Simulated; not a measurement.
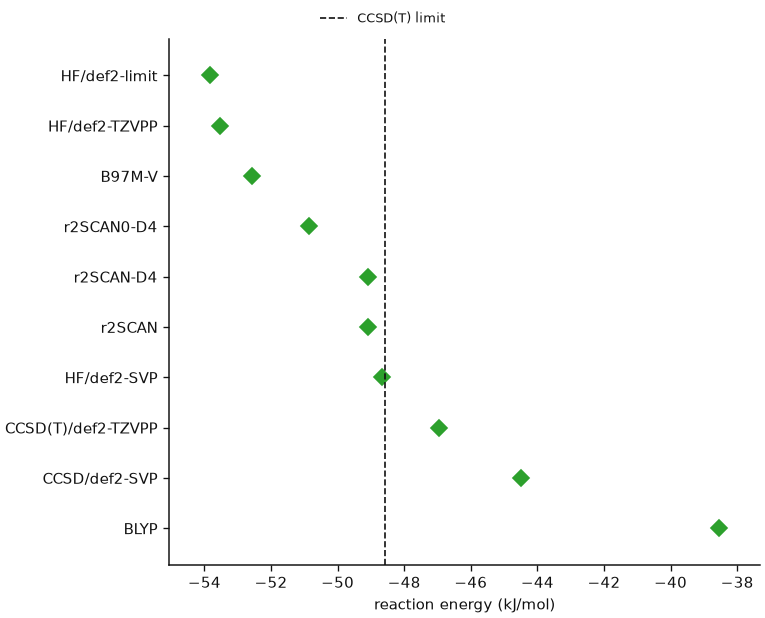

Electronic reaction energy of GeSiH₃F₃ (F[Si](F)(F)[GeH3]) + H₂Se ([SeH2]) → SiHSeF₃ (F[Si](F)(F)[SeH]) + GeH₄ ([GeH4]) (SMILES in brackets) at several levels (functionals in def2-TZVPP unless a basis is named), isolated molecules at PBE0-D4 triple-zeta geometries, minima by their frequencies, no zero-point or thermal terms. The line is frozen-core CCSD(T) at the basis limit (MP2 extrapolated from triple and quadruple zeta, plus CCSD(T) less MP2 in a smaller set). No dispersion term is added to r2SCAN and BLYP. The distance of HF/def2-SVP, CCSD(T)/def2-TZVPP and CCSD/def2-SVP to the limit includes basis error.

Question: Which level comes closest to the line (CCSD(T) limit), and which misses most?

Answer: Closest HF/def2-SVP (−48.7 kJ/mol), against −48.6 kJ/mol; farthest BLYP (−38.5 kJ/mol).

Question: Give the values.

Answer:
```tsv
level	kJ/mol	less CCSD(T) limit
HF/def2-limit	−53.8	−5.3
HF/def2-TZVPP	−53.5	−5.0
B97M-V	−52.6	−4.0
r2SCAN0-D4	−50.9	−2.3
r2SCAN-D4	−49.1	−0.5
r2SCAN	−49.1	−0.5
HF/def2-SVP	−48.7	−0.1
CCSD(T)/def2-TZVPP	−47.0	1.6
CCSD/def2-SVP	−44.5	4.1
BLYP	−38.5	10.0
CCSD(T) limit	−48.6	0.0
```

Note: no scalar relativity up to krypton; outer-core shells are correlated without core-valence functions, which makes the correlated values less sure.
